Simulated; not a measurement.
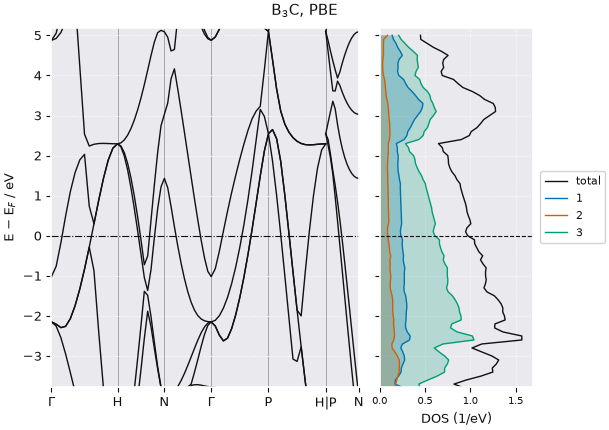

Band structure and density of states. Energies are counted from the Fermi level. The partial curves are projected on Löwdin-orthogonalised atomic shells.

Calculation on B$_{3}$C, space group Im-3m (No. 229), 4 atoms in the cell; a = 3.20 Å, b = 3.20 Å, c = 3.20 Å, α = 109.47°, β = 109.47°, γ = 109.47°.

DFT PBE, scalar-relativistic, plane waves, PAW, no spin polarisation, 18×18×18 k mesh, 420 eV cutoff.

Assign each number in the legend. The candidates: B 2p, B 2s, C 2p.

1 is C 2p; 2 is B 2s; 3 is B 2p.

Does this material conduct, going by its bands?

A metal: 4 bands cross the Fermi level along this path.

The structure is an invented one, so it need not be a known or stable phase.

The PBE single point behind this (4 atoms in its input) took 39 s (wall time) on one thread of Arm Neoverse V2, with a peak memory of 0.34 GiB. The host was shared, so the time is rough. The program was a development build.
